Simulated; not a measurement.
# Phonon sideband

A model of a colour centre with displaced harmonic modes; the modes are chosen for illustration and stand for no material. The left panel shows two vibrations and how strongly an electronic transition excites each, the right one the spectrum that follows at 4 K. The transition without any vibration lies at 10.651 eV (dashed).

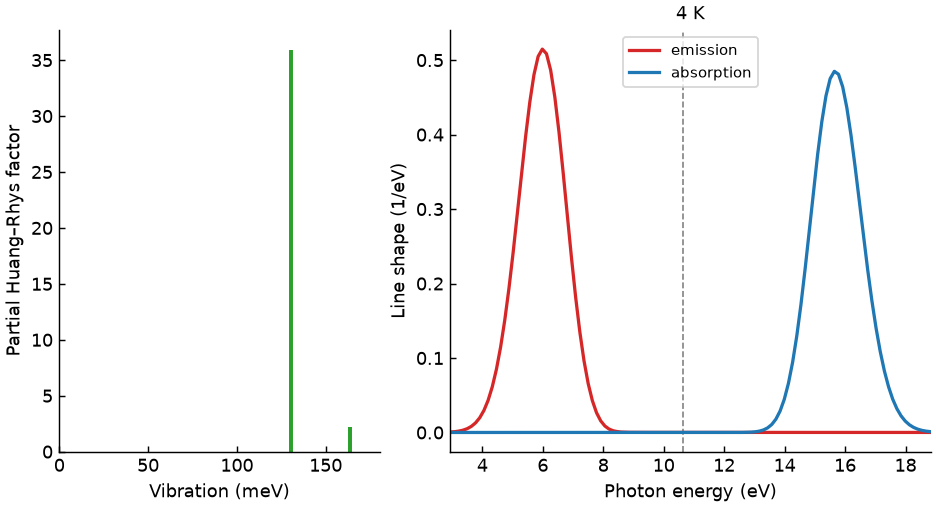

The Huang–Rhys factors add up to 38.10, the mean number of quanta that the transition leaves behind at low temperature. The mode at 130.5 meV carries the largest part of the relaxation energy, which is 5.05 eV in all. At absolute zero the zero-phonon line has a share exp(−38.10) = 2.8 × 10⁻¹⁷ of the line shape, before the factor of the photon energy that emission and absorption add, so the spectrum is all sideband. Emission peaks at 5.984 eV and absorption at 15.644 eV, on either side of the zero-phonon line.

Values given without a source come from calculations.

Run time: 1.8 s on 1 thread of Arm Neoverse N1, shared host (sum-sidebands (post-processing)).
